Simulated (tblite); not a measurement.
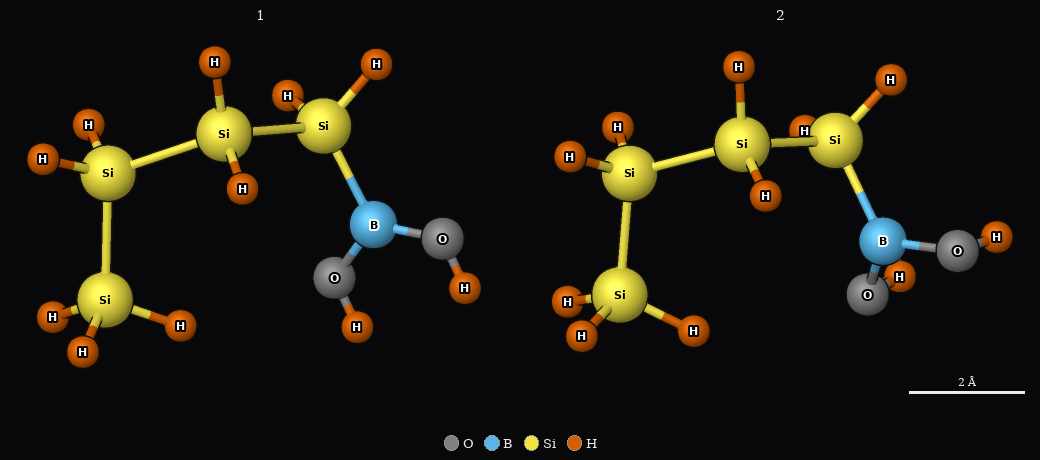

Two geometries of BSi4H11O2, drawn at one scale. One is the start of a relaxation, the other its converged end. A ball-and-stick model, seen at a tilt.

Level of theory: GFN2-xTB geometry optimisation, gas phase in tblite. 

Which of the two is the end point?

Answer. Structure 1 is the relaxed one. An H atom moves most after the best rigid fit: 1.18 Å. Largest moves by element: H 1.18 Å, O 0.53 Å, B 0.48 Å, Si 0.29 Å. Among the contacts that change: B–O 1.488 → 1.354 Å, B–O 1.469 → 1.357 Å, Si–Si 2.215 → 2.315 Å, Si–Si 2.227 → 2.326 Å. Bond angles that change, for instance: B–O–H 105.2° → 118.5°, B–O–H 105.1° → 118.4°, H–Si–H 111.1° → 102.2°. After 120 geometry steps the energy has fallen by 47.3 kcal/mol.

Timing: the GFN2-xTB geometry optimisation behind this (18 atoms in its input) took 1.2 s of wall time on one thread of Arm Neoverse V1, with a peak memory of 0.17 GiB. The host was shared with other jobs, which can slow a run.
